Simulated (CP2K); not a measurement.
Consider acetic acid at its PBE geometry (Å).

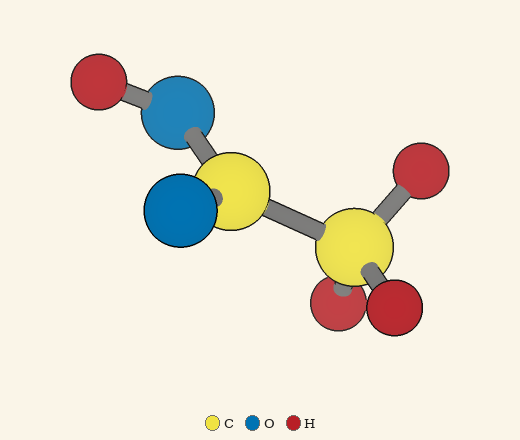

The molecule (carbon yellow, oxygen blue, hydrogen red).

```xyz
8

C    -0.9587   -0.1457    0.0144
C     0.4635    0.2992   -0.1911
O     1.3443   -0.4717    0.5304
O     0.8386    1.2192   -0.8974
H    -1.6299    0.4989   -0.5585
H    -1.0759   -1.1897   -0.3054
H    -1.2128   -0.1034    1.0816
H     2.2308   -0.1069    0.3260
```

Method: CP2K XAS_TDP, all-electron GAPW, PBEh(45%), aug-cc-pVDZ, TDA, GW2X-corrected core level, no relativity.

Question: Where do the C K-edge lines lie, and how strong are they?

Leading lines: C1 291.71 eV and C2 290.45 eV. The leading line of an atom is its first one with 35 % of the strongest within 2.5 eV of its lowest line over the strength cut. Core ionisation energies at this level: C1 293.02 and C2 296.96 eV.

The first six lines of each atom with a strength over 0.0015:

| atom | energy (eV) | states | strength, one atom | above the computed threshold |
| --- | --- | --- | --- | --- |
| C1 (bonded to C and 3 H) | 290.77 | 1 | 0.0036 |  |
|  | 291.71 | 1 | 0.0244 |  |
|  | 291.83 | 1 | 0.0203 |  |
|  | 292.00 | 1 | 0.0056 |  |
|  | 292.47 | 1 | 0.0043 |  |
|  | 293.15 | 1 | 0.0099 | yes |
| C2 (bonded to C and 2 O) | 290.45 | 1 | 0.0765 |  |
|  | 294.90 | 1 | 0.0018 |  |
|  | 296.49 | 1 | 0.0021 |  |
|  | 296.65 | 1 | 0.0078 |  |
|  | 297.08 | 1 | 0.0232 | yes |
|  | 297.44 | 1 | 0.0029 | yes |

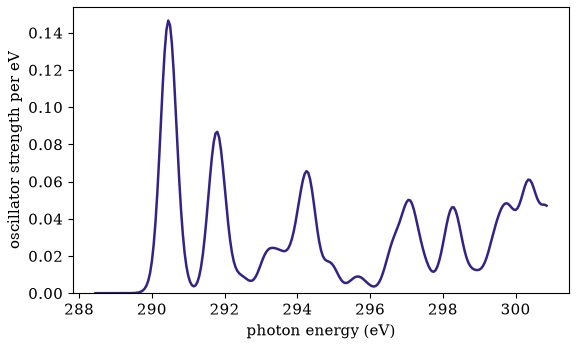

All atoms added, broadened by 0.5 eV.

Lines are vertical, at one geometry, with no vibrational structure. GW2X ionisation energies and lines can be off by 1 to 2 eV either way, and a good line position may hide errors that cancel. These values hold no scalar relativity, about 0.1 eV for C 1s. Rydberg lines, and the discretised continuum above threshold, depend on the basis and the box.

Cost of the run (CP2K, core-level spectrum, PBEh(45%), all-electron, C2H4O2, 8 atoms, basis aug-cc-pVDZ): 14 s of wall time on 2 threads of Arm Neoverse V2, shared host.

[Banner, clock and machine lines of the logs are left out without a mark of their own.]

[Logs are printed without paths, hosts, clocks, repeated set-up lines and the standing remarks that a program may print on its own settings, such as how far it seeks lower states.]

[Hosts, paths, dates, database ids (printed as entryN), source tags and the programs' standing remarks are cut or masked in the printed files.]
